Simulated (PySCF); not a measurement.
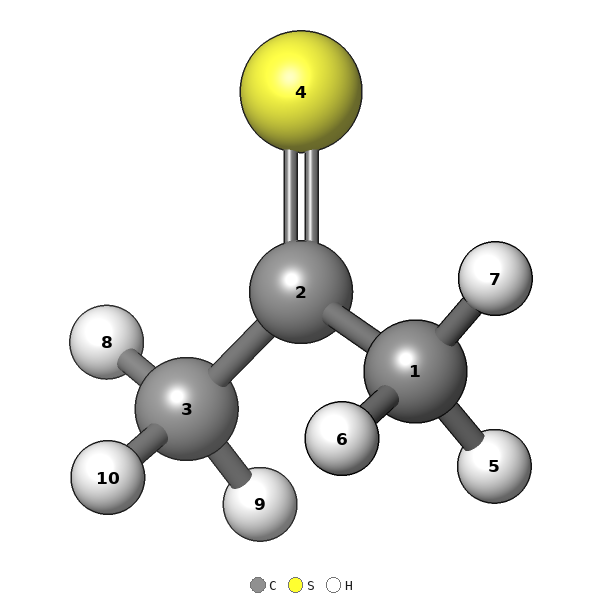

Numbered structure. The computed structure is the end point of a PBE0-D3(BJ)/def2-SVP optimisation. No frequency run is at hand to confirm it as a minimum.

**How are the neighbours of atom 1 arranged?**

C1 has 4 neighbours (C2 at 1.50, H5 at 1.10, H6 at 1.10, H7 at 1.10 Å); the arrangement is tetrahedral.

**Describe the coordination of atom 2.**

C2 has 3 neighbours (C1 at 1.50, C3 at 1.50, S4 at 1.63 Å); the arrangement is trigonal planar.

Cost: the PBE0-D3(BJ)/def2-SVP geometry optimisation behind this (10 atoms in its input) took 10 s of wall time on one thread (processor not recorded).
